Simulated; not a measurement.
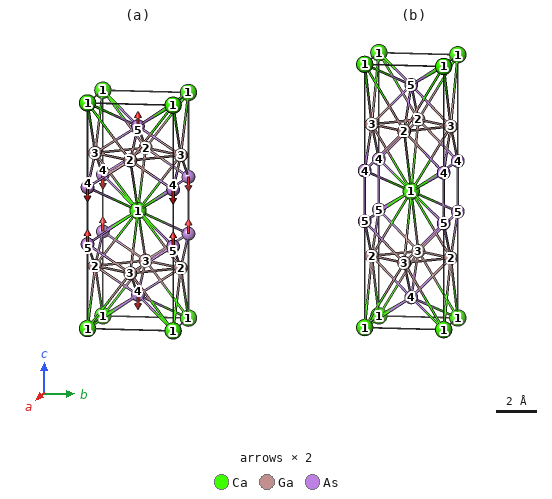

The structure of a crystal of CaGa2As2 (built on the ThCr2Si2 type) before (left) and after (right) a relaxation, at one scale. The red arrows give the displacements (the part carried along by the change of the cell is left out), magnified 2 times.

Style: ball-and-stick. Shown: the conventional cell (2 times the calculation's cell), slightly off an axis. Lengths and directions refer to the drawn axes.

Case: ThCr2Si2 type (I4/mmm, No. 139).

Level of theory: DFT PBE, scalar-relativistic, plane waves, PAW. Set-up: plane-wave cutoff 420 eV; k-point mesh 12 × 12 × 12; occupations gaussian; smearing width 0.1 eV; no spin polarisation; cell and atoms relaxed; force threshold 0.01 eV/Å; at most 80 steps.

Q: Describe what moved and what it gained.

A: The largest moves relative to the cell, 0.40 Å, are those of As4 and As5. As4 goes along −c. Ga and Ca stay in place. Cell: a = b 4.426 → 4.082 Å (−7.8 %), c 11.614 → 13.548 Å (+16.7 %). Volume −0.8 %. Near-neighbour distances that change, for instance: As4–As5 2.927 → 2.608 Å, Ca1–Ga2 3.651 → 3.954 Å, Ca1–As4 3.455 → 3.168 Å, Ga2–As4 2.641 → 2.916 Å. Among the angles between lasting bonds that change: As4–Ga2–As4 113.9° → 88.8°, As4–Ga2–As5 107.3° → 120.7°. The space group stays I4/mmm (No. 139). After 10 accepted moves (13 points after the start) the energy has fallen by 73.1 meV per atom. Largest force component: 0.12 eV/Å at the start, 0.0017 eV/Å at the end. Pressure: 2.09 GPa at the start and 0.00 GPa at the end. The line search rejected the trial step at point 7 of the run. At 2 points the geometry stayed and the basis and grid were re-selected for the new cell (energy shift of 1.9 meV per atom at most each time). Cost: 3.7 min on 1 thread of AMD EPYC 9R45 96-Core Processor (Zen 5), with other jobs on the host, peak memory 0.84 GiB.
